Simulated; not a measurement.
## Stack of Mo2NO2 MXene under TiSi2N4, shifted by two thirds of the diagonal in a perpendicular field

Aim: how the stack of Mo2NO2 MXene under TiSi2N4, shifted by two thirds of the diagonal screens a field along its normal, and what the field does to its bands. A positive field points along +c.

Main program and level: unnamed code; plane-wave DFT, PBEsol-D3(BJ), built-in PAW.

## 1. The structure

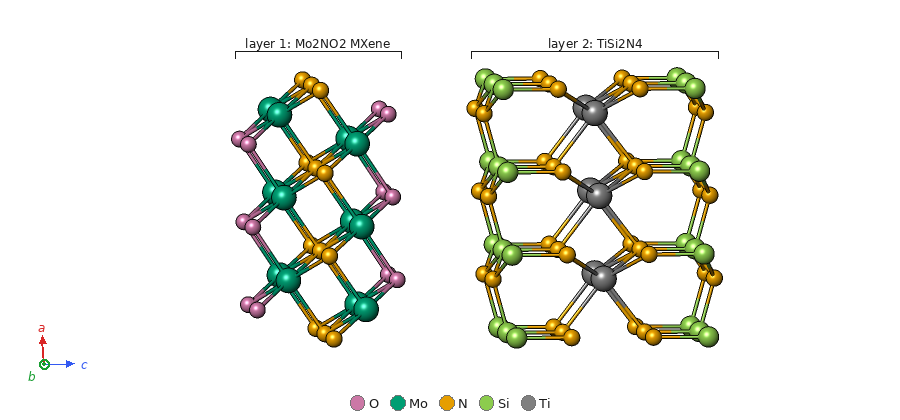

The cell as given, from the side, with the c axis across the page (oxygen pink, molybdenum teal, nitrogen orange, silicon green, titanium grey). 3×2×1 cells are drawn. Some periodic images of atoms are drawn too.

The cell holds 12 atoms: 2 O, 2 Mo, 5 N, 2 Si and 1 Ti. Its edges and angles: a = 2.937 Å, b = 2.937 Å, c = 60.385 Å, α = 90.0°, β = 90.0°, γ = 120.0°. Regions: layer 1: Mo2NO2 MXene, 5 atoms (2 O, 2 Mo and 1 N); layer 2: TiSi2N4, 7 atoms (4 N, 2 Si and 1 Ti). Vacuum lies along c.

As a file:

```cif
data_structure
_symmetry_space_group_name_H-M 'P 1'
_symmetry_Int_Tables_number 1
_cell_length_a 2.9366
_cell_length_b 2.9366
_cell_length_c 60.3848
_cell_angle_alpha 90.000
_cell_angle_beta 90.000
_cell_angle_gamma 120.000
_cell_volume 450.98
loop_
_atom_site_label
_atom_site_type_symbol
_atom_site_fract_x
_atom_site_fract_y
_atom_site_fract_z
_atom_site_occupancy
O1 O 0.33333 0.66667 0.37841 1
Mo2 Mo 0.66667 0.33333 0.39713 1
N3 N 0.00000 0.00000 0.41643 1
Mo4 Mo 0.33333 0.66667 0.43573 1
O5 O 0.66667 0.33333 0.45446 1
N6 N 0.66667 0.33333 0.50497 1
Si7 Si 0.00000 0.00000 0.51274 1
N8 N 0.00000 0.00000 0.54172 1
Ti9 Ti 0.66667 0.33333 0.56328 1
N10 N 0.00000 0.00000 0.58484 1
Si11 Si 0.00000 0.00000 0.61382 1
N12 N 0.66667 0.33333 0.62159 1
```

## 2. Relaxing the slab

The starting cell is a guess, so the in-plane lattice and the atoms are relaxed first, with the slab cut off from its images along the normal.

File input.yaml:

```yaml
crystal:
  lattice:
    - [2.936618, 0.0, 0.0]
    - [-1.468309, 2.5431857892, 0.0]
    - [0.0, 0.0, 60.3848476549]
  atoms:
    - { symbol: O, position: [0.3333333333, 0.6666666667, 0.3784061878] }
    - { symbol: Mo, position: [0.6666666667, 0.3333333333, 0.3971342512], spin: 1.0 }
    - { symbol: "N", position: [0.0, 0.0, 0.4164316129] }
    - { symbol: Mo, position: [0.3333333333, 0.6666666667, 0.4357289746], spin: 1.0 }
    - { symbol: O, position: [0.6666666667, 0.3333333333, 0.4544570381] }
    - { symbol: "N", position: [0.6666666667, 0.3333333333, 0.5049663979] }
    - { symbol: Si, position: [0.0, 0.0, 0.5127404058] }
    - { symbol: "N", position: [0.0, 0.0, 0.541721186] }
    - { symbol: Ti, position: [0.6666666667, 0.3333333333, 0.5632801051] }
    - { symbol: "N", position: [0.0, 0.0, 0.5848390241] }
    - { symbol: Si, position: [0.0, 0.0, 0.6138198044] }
    - { symbol: "N", position: [0.6666666667, 0.3333333333, 0.6215938122] }
  periodic: [true, true, false]
magnetization:
  spin_polarized: true
kpoints:
  mp_grid: { grid: [12, 12, 1] }
hamiltonian:
  xc: pbesol
  dispersion: d3bj
scf:
  occupations: { method: fermi_dirac, width: 0.05 }
  convergence: { dr2_threshold: 1.0e-09 }
relax:
  f_tol: 0.004
  max_steps: 90
  cell: {}
output:
  write_potential: true
  write_density: true
  volumetric_format: npy
```

Command:

```sh
> dft run input.yaml --threads 8 --pin off --max-ram 12288MiB --backend cpu --events-out ev --progress --plain --runs-dir out
```

Numbers of over 12 decimals in the logs are rounded to 6 here.

What it wrote:

```text
Warning: relax.cell: scf.convergence.dr2_threshold = 1e-9 eV is looser than the 1.96933837451e-10 eV advised for a relaxation that steers and ends on the stress (1e-10 eV for each atom of the cell: 12, times the square of relax.cell.stress_2d_tol = 0.05 N/m over 24.7 Å (the atoms' height at the walk's start and 5 Å past either face), 2.026e-2 GPa, over a crystal's default 0.05). What an SCF threshold leaves in a stress goes as its square root, and in the free energy as the threshold itself, and one threshold admits the most on a small cell: [figures from the program's tests cut] Set scf.convergence.dr2_threshold to 1.96933837451e-10 eV or tighter. [rest of the remark cut]
Engine: dft, x86_64-unknown-linux-gnu
Pseudopotentials: kind: paw
Pseudopotential: O, paw, valence charge 6, recommended cutoff 420 eV (normal), O.paw
Pseudopotential: Mo, paw, valence charge 14, recommended cutoff 420 eV (normal), Mo.paw
Pseudopotential: N, paw, valence charge 5, recommended cutoff 420 eV (normal), N.paw
Pseudopotential: Si, paw, valence charge 4, recommended cutoff 420 eV (normal), Si.paw
Pseudopotential: Ti, paw, valence charge 12, recommended cutoff 420 eV (normal), Ti.paw
Functional definition: PBEsol
  exchange = pbesol_x
  correlation = pbesol_c
Crystal: 12 atoms, lattice volume = 450.976 Å³
Basis set: ecut = 420 eV, 8709 PW (Γ), exchange–correlation on 40×40×810 points (8 copies of the dense FFT grid, shifted against one another)
Bands: 56, of which v1, the nominal top of the filled ones, is band 43 counted from 1 (42 counted from 0)
Symmetry: 6 space group operations
Space group: P3m1 (ITA 156), of the structure as read, at distance tolerance 7.7e-5 Å
Magnetic group: BNS 156.49 (UNI 1279), of the structure as read, at distance tolerance 7.7e-5 Å
k-points: 19 of 144 (time reversal used)
Non-local potential: O, projectors of the file, l = 0: 2, l = 1: 2, l = 2: 1
Non-local potential: Mo, projectors of the file, l = 0: 3, l = 1: 2, l = 2: 2, l = 3: 1
Non-local potential: N, projectors of the file, l = 0: 2, l = 1: 2, l = 2: 1
Non-local potential: Si, projectors of the file, l = 0: 2, l = 1: 2, l = 2: 2
Non-local potential: Ti, projectors of the file, l = 0: 3, l = 1: 2, l = 2: 3, l = 3: 1
PAW form: soft (Blöchl's): semilocal exchange-correlation on the pseudo side does not see the compensation charge
PAW frozen core: O, regenerated for the run's functional, and the local potential with it (the file was generated under x = pbe(κ = 0.804, μ = 0.219515), c = pbe(β = 0.066725))
PAW frozen core: Mo, regenerated for the run's functional, and the local potential with it (the file was generated under x = pbe(κ = 0.804, μ = 0.219515), c = pbe(β = 0.066725))
PAW frozen core: N, regenerated for the run's functional, and the local potential with it (the file was generated under x = pbe(κ = 0.804, μ = 0.219515), c = pbe(β = 0.066725))
PAW frozen core: Si, regenerated for the run's functional, and the local potential with it (the file was generated under x = pbe(κ = 0.804, μ = 0.219515), c = pbe(β = 0.066725))
PAW frozen core: Ti, regenerated for the run's functional, and the local potential with it (the file was generated under x = pbe(κ = 0.804, μ = 0.219515), c = pbe(β = 0.066725))
PAW one-centre angular grid: O, 110 points (default); XC on 64 Gauss nodes
PAW one-centre angular grid: Mo, 590 points (default); XC on 64 Gauss nodes
PAW one-centre angular grid: N, 110 points (default); XC on 64 Gauss nodes
PAW one-centre angular grid: Si, 110 points (default); XC on 64 Gauss nodes
PAW one-centre angular grid: Ti, 590 points (default); XC on 64 Gauss nodes
Starting moments: Σ|m| = 2 μB on 2 of 12 sites
Initial wavefunctions: pseudopotential atomic-orbital guess
Functional: x = pbesol(κ = 0.804, μ = 0.123457), c = pbesol(β = 0.046)
SCF iter   1: F=—  HF=-16551.099776 eV  |F-HF|=—  |Δ(HF+E_count)|=         —  Δρ=5.31e-2 (↑5.31e-2 ↓4.86e-2)  dr2=2.29e2  dr2_m=1.89e-1  M=0.647 μB ∫|m|=0.830 μB  β_m=0.30  ethr=3.10e-3  ⟨swp⟩=14.7  Hψ=16446  notcnv=0  defer=7
Mixer restart at iter 1: flushing history
preconditioner: auto → LDOS  [metal: Δε(μ)=0.002 eV  Ē_g=11.970 eV  σ=0.050 eV  W_gap=0.01  n_scr=38 (ndim 8)  ℏωp=13.7 eV  f_vac=0.701  D(μ)=4.14/eV (n_scr^D=24)]
spin=Collinear: LDOS preconditioning applied to the charge; magnetization (m = ρ↑ − ρ↓) channel mixes plain (no charge-response kernel on spin).
SCF iter   2: F=—  HF=-16539.564182 eV  |F-HF|=—  |Δ(HF+E_count)|=    1.15e1  Δρ=2.67e-2 (↑2.67e-2 ↓2.33e-2)  dr2=8.67e1  dr2_m=7.46e-2  M=0.709 μB ∫|m|=0.856 μB  β_m=0.42  ethr=3.10e-3  ⟨swp⟩=5.0  Hψ=7002  notcnv=0  defer=151
SCF iter   3: F=—  HF=-16536.214876 eV  |F-HF|=—  |Δ(HF+E_count)|=    3.35e0  Δρ=6.61e-3 (↑6.58e-3 ↓6.61e-3)  dr2=8.57e-1  dr2_m=6.49e-3  M=0.759 μB ∫|m|=0.822 μB  β_m=0.47  ethr=3.10e-3  ⟨swp⟩=4.7  Hψ=6063  notcnv=0  defer=156
SCF iter   4: F=—  HF=-16536.189667 eV  |F-HF|=—  |Δ(HF+E_count)|=   2.52e-2  Δρ=3.01e-3 (↑2.98e-3 ↓3.01e-3)  dr2=1.26e-1  dr2_m=4.06e-3  M=0.676 μB ∫|m|=0.729 μB  β_m=0.57  ethr=1.01e-3  ⟨swp⟩=4.2  Hψ=4077  notcnv=0  defer=125
SCF iter   5: F=—  HF=-16536.251644 eV  |F-HF|=—  |Δ(HF+E_count)|=         —  Δρ=3.67e-3 (↑3.67e-3 ↓3.57e-3)  dr2=2.32e-1  dr2_m=3.59e-2  M=0.236 μB ∫|m|=0.272 μB  β_m=0.57  ethr=1.48e-4  ⟨swp⟩=3.5  Hψ=5242  notcnv=0  defer=125
SCF iter   6: F=—  HF=-16536.289595 eV  |F-HF|=—  |Δ(HF+E_count)|=   3.80e-2  Δρ=3.68e-3 (↑3.67e-3 ↓3.68e-3)  dr2=5.27e-1  dr2_m=1.25e-2  M=0.144 μB ∫|m|=0.168 μB  β_m=0.42  ethr=1.48e-4  ⟨swp⟩=4.3  Hψ=5073  notcnv=0  defer=128
SCF iter   7: F=—  HF=-16536.237549 eV  |F-HF|=—  |Δ(HF+E_count)|=   5.20e-2  Δρ=2.08e-3 (↑2.03e-3 ↓2.08e-3)  dr2=1.36e-1  dr2_m=1.25e-2  M=0.138 μB ∫|m|=0.162 μB  β_m=0.37  ethr=1.48e-4  ⟨swp⟩=4.2  Hψ=4746  notcnv=0  defer=128
SCF iter   8: F=—  HF=-16536.237911 eV  |F-HF|=—  |Δ(HF+E_count)|=   3.62e-4  Δρ=1.86e-3 (↑1.81e-3 ↓1.86e-3)  dr2=1.05e-1  dr2_m=4.65e-3  M=0.088 μB ∫|m|=0.107 μB  β_m=0.27  ethr=1.48e-4  ⟨swp⟩=3.2  Hψ=3672  notcnv=0  defer=121
SCF iter   9: F=—  HF=-16536.227235 eV  |F-HF|=—  |Δ(HF+E_count)|=   1.07e-2  Δρ=5.43e-4 (↑4.43e-4 ↓5.43e-4)  dr2=7.01e-3  dr2_m=6.07e-4  M=0.041 μB ∫|m|=0.055 μB  β_m=0.26  ethr=1.23e-4  ⟨swp⟩=2.9  Hψ=3097  notcnv=0  defer=121
SCF iter  10: F=—  HF=-16536.227183 eV  |F-HF|=—  |Δ(HF+E_count)|=   5.16e-5  Δρ=2.18e-4 (↑1.74e-4 ↓2.18e-4)  dr2=3.72e-3  dr2_m=6.82e-5  M=0.015 μB ∫|m|=0.020 μB  β_m=0.63  ethr=8.24e-6  ⟨swp⟩=3.4  Hψ=4208  notcnv=0  defer=121
[...]
spin=Collinear: LDOS preconditioning applied to the charge; magnetization (m = ρ↑ − ρ↓) channel mixes plain (no charge-response kernel on spin).
SCF iter   2: F=—  HF=-16537.081033 eV  |F-HF|=—  |Δ(HF+E_count)|=   3.30e-4  Δρ=1.66e-6 (↑1.66e-6 ↓1.65e-6)  dr2=5.97e-8  dr2_m=1.86e-12  M=0.000 μB ∫|m|=0.000 μB  β_m=0.30  ethr=6.74e-11  ⟨swp⟩=7.4  Hψ=10310  notcnv=0
SCF iter   3: F=—  HF=-16537.081033 eV  |F-HF|=—  |Δ(HF+E_count)|=   3.50e-8  Δρ=1.16e-6 (↑1.16e-6 ↓1.16e-6)  dr2=1.57e-8  dr2_m=2.21e-12  M=0.000 μB ∫|m|=0.000 μB  β_m=0.45  ethr=6.74e-11  ⟨swp⟩=2.4  Hψ=3022  notcnv=0
SCF iter   4: F=—  HF=-16537.081033 eV  |F-HF|=—  |Δ(HF+E_count)|=   1.23e-8  Δρ=8.19e-7 (↑8.19e-7 ↓8.17e-7)  dr2=1.06e-8  dr2_m=1.61e-12  M=0.000 μB ∫|m|=0.000 μB  β_m=0.55  ethr=1.85e-11  ⟨swp⟩=3.2  Hψ=3650  notcnv=0
SCF iter   5: F=—  HF=-16537.081033 eV  |F-HF|=—  |Δ(HF+E_count)|=  7.35e-10  Δρ=4.62e-7 (↑4.62e-7 ↓4.61e-7)  dr2=2.19e-8  dr2_m=5.30e-13  M=0.000 μB ∫|m|=0.000 μB  β_m=0.39  ethr=1.25e-11  ⟨swp⟩=3.5  Hψ=4240  notcnv=0
SCF iter   6: F=—  HF=-16537.081033 eV  |F-HF|=—  |Δ(HF+E_count)|=   5.43e-9  Δρ=2.51e-7 (↑2.50e-7 ↓2.51e-7)  dr2=1.55e-9  dr2_m=2.90e-13  M=0.000 μB ∫|m|=0.000 μB  β_m=0.34  ethr=1.25e-11  ⟨swp⟩=2.4  Hψ=2852  notcnv=0
SCF iter   7: F=-16537.081033 eV  HF=-16537.081033 eV  |F-HF|=3.50e-9  |Δ(HF+E_count)|=   4.03e-9  Δρ=1.45e-7 (↑1.44e-7 ↓1.45e-7)  dr2=3.27e-10  dr2_m=1.11e-13  M=0.000 μB ∫|m|=0.000 μB  ethr=1.18e-12  ⟨swp⟩=15.9  Hψ=19366  notcnv=0
the starting moments were not kept: the SCF closed with an absolute magnetisation of 1.3e-6 μB, where they sum to 2 μB in size (2 sites). That is at most 0.1 of that sum. Measured as dr2_m measures the in/out step, that magnetisation stands 2.3e-13 eV from none, at or under the dr2_threshold of 1.0e-9 eV: it is no larger than a step whose dr2_m would equal this threshold.
SCF 13 converged in 7 iterations: F = -16537.081033 eV  dr2 = 3.27e-10
relax step  13: F+E_penalty+E_count = -16537.08103349 eV  Δ(F+E_penalty+E_count) = +3.975e-4 eV  max|allowed force component| = 6.473e-4 eV/Å  Δτ_max = 0.0000 Å  P = -0.006 N/m  Ω = 433.377 Å³  fix = [c, alpha, beta]  reactions: c -0.000 N/m  stress off target by 5.76e-3 N/m on what of the cell is left free  SCF on the basis re-selected at this cell (its energy is not comparable with the rows above)  (7 SCF iters)
basis re-selected at this cell: Δ(F+E_penalty+E_count) = +3.975e-4 eV, ΔP = -0.007 N/m vs the last step (what re-selecting the basis moved, of the pressure what is left beyond the Pulay correction that the steps carried, after the strain that the cell walked since its last selection, with what the two solves' SCF thresholds leave and, on support functions, any second-order correction that the steps lacked; it is no m [...]
WARN: The output density's exchange-correlation potential varies sharply where the density is thin. Do not read a vacuum level from v_tot or v_xc, or from such a field of the output density. On a cell that repeats whose density bears no net charge and no dipole along the vacuum's axis use v_es (v_loc + v_h of the components); under efield.dipole_correction with no amplitude use v_es + v_field, which holds any externa [...]
SCF converged after 7 iterations
Magnetization: 0.0000 μB (42.5000 up, 42.5000 down)
Absolute magnetization: 0.0000 μB (∫|ρ↑−ρ↓|, with the PAW one-centre terms)
Spin contamination: 0.0000 ħ² per cell (⟨S²⟩ above its minimum at these occupations)
Per-site moments (μB) at R_I (Å): [(-3.9562918371557403e-8, 0.841998), (3.400144367437089e-7, 0.841998), (7.173538507287283e-8, 0.887565), (3.36309222633524e-7, 0.841261), (3.538191831591063e-8, 0.841261), (5.424419126703141e-9, 0.718382), (6.536218192823525e-11, 0.717561), (-1.3749971235955961e-8, 0.717561), (8.70412269771293e-9, 0.838546), (-3.7557808301877175e-10, 0.718029), (-1.2485668900977971e-9, 0.718029), (5.092773860269625e-9, 0.719225)]
Free energy (F): -16537.081033 eV
Harris-Foulkes:  -16537.081033 eV  (|F-HF|=3.50e-9)
Internal energy: -16537.049195 eV  (E = F + TS)
E sigma→0 (E₀):  -16537.065114 eV
Entropy (-TS):   -0.031839 eV (-2.653 meV/atom)
Fermi energy:    -6.521122 eV
--- Per-component energies (eV) ---
  E_band       = -1976.205516
  E_kinetic    = 2263.658641
  E_local      = -870887.557178  (includes V_loc(G=0)·N_el)
  E_nonlocal   = 668.479180
  E_hartree    = 433929.418776
  E_xc         = -1021.688871
  E_vxc        = -1249.140836  (∫ρ·V_xc dr)
  E_paw        = -9223.783261  (= ΣΔE_a)
  E_vpaw       = -630.492588  (= ΣTr[D̂ρ^β])
  E_aug_tail   = 0.005533  (compensation charges beyond the density's cutoff)
  E_ewald      = 427736.340418
  E_disp       = -2.754607  (pairwise vdW)
  E_core_change = 0.832174  (= ΣΔE_core)
  E_smearing   = -0.031839  (= −TS)
  E_closure    = -0.000000  (closes the sum)
  Σ components = -16537.081033   (vs F -16537.081033, Δ=0.00e0)
--- Forces (eV/Å), atoms counted from 1 ---
  atom   1  O      0.00000000    -0.00000000    -0.00063735
  atom   2  Mo     0.00000000    -0.00000000     0.00056191
  atom   3  N      0.00000000    -0.00000000    -0.00013304
  atom   4  Mo    -0.00000000     0.00000000    -0.00059269
  atom   5  O     -0.00000000     0.00000000     0.00064774
  atom   6  N     -0.00000000     0.00000000     0.00011641
  atom   7  Si     0.00000000    -0.00000000    -0.00033705
  atom   8  N      0.00000000     0.00000000     0.00017759
  atom   9  Ti     0.00000000     0.00000000     0.00006388
  atom  10  N     -0.00000000     0.00000000     0.00004255
  atom  11  Si     0.00000000    -0.00000000     0.00007671
  atom  12  N     -0.00000000     0.00000000     0.00001890
  max |Σ_I F_I| component: 5.56e-6 eV/Å
--- 2D stress c σ (N/m, compression-positive) ---
       -0.005764       0.000000       0.000000
        0.000000      -0.005764      -0.000000
        0.000000      -0.000000      -0.000000
  P = ½ c Tr σ = -0.0058 N/m
--- Band table (eV; the first three rows and the last of 38) ---
  k-point 0 ↑: bands = [... 39 lower, -7.6277, -7.3774, -7.3774, -7.3206, -6.6892, -6.6892, -5.8236, -4.5417, ... 9 higher]
  k-point 1 ↑: bands = [... 39 lower, -7.5091, -7.3596, -7.3304, -7.1231, -6.6872, -6.5716, -5.8403, -4.6234, ... 9 higher]
  k-point 2 ↑: bands = [... 39 lower, -7.8351, -7.4398, -6.9929, -6.7681, -6.6224, -6.0662, -5.7553, -4.9701, ... 9 higher]
  k-point 18 ↓: bands = [... 39 lower, -7.0670, -6.9846, -5.8087, -5.7940, -5.7195, -5.6926, -5.4244, -5.0936, ... 9 higher]
  the weakly bound empty levels are not read free of the cell's end (no_gap_told)
--- Relaxed structure (11 steps of the walk, 11 accepted, 2 SCFs on fresh bases) ---
  F+E_penalty+E_count = -16537.08103349 eV   max|allowed force component| = 6.473e-4 eV/Å   (the final SCF, on the basis selected at the relaxed cell)
  cell:  # Å, volume = 433.3770 Å³
    - [2.878748, 0, 0]
    - [-1.439374, 2.493069, 0]
    - [0, 0, 60.3848476549]
  atoms:
    - { symbol: O, position: [0.333333, 0.666667, 0.373902] }
    - { symbol: Mo, position: [0.666667, 0.333333, 0.393525] }
    - { symbol: N, position: [-3.4419256046863816e-17, -1.233581138454447e-17, 0.416214] }
    - { symbol: Mo, position: [0.333333, 0.666667, 0.438844] }
    - { symbol: O, position: [0.666667, 0.333333, 0.458417] }
    - { symbol: N, position: [0.666667, 0.333333, 0.506620] }
    - { symbol: Si, position: [-2.8230484965813693e-17, -1.2335811384544444e-17, 0.515234] }
    - { symbol: N, position: [-2.862582608142566e-17, -1.2335811384544433e-17, 0.544042] }
    - { symbol: Ti, position: [0.666667, 0.333333, 0.563426] }
    - { symbol: N, position: [-3.8490577187808425e-17, -1.2335811384544446e-17, 0.582838] }
    - { symbol: Si, position: [-3.8843101710490296e-17, -1.2335811384544449e-17, 0.611665] }
    - { symbol: N, position: [0.666667, 0.333333, 0.620391] }
```

Elapsed: 3.4 min, on 8 threads of INTEL XEON PLATINUM 8581C at 2.30GHz (Emerald Rapids), shared host; peak memory 1.9 GiB; 24 min of CPU time.

(Part 1 of 4 ends here.)

[Logs are printed without paths, hosts, clocks, repeated set-up lines and the standing remarks that a program may print on its own settings, such as how far it seeks lower states.]

[Hosts, paths, dates, database ids (printed as entryN), source tags and the programs' standing remarks are cut or masked in the printed files.]

[Maps of the electrostatic potential energy from the program leave out the sawtooth potential of an applied field or a dipole correction, so their vacuum need not be flat; planar profiles and work functions include it.]
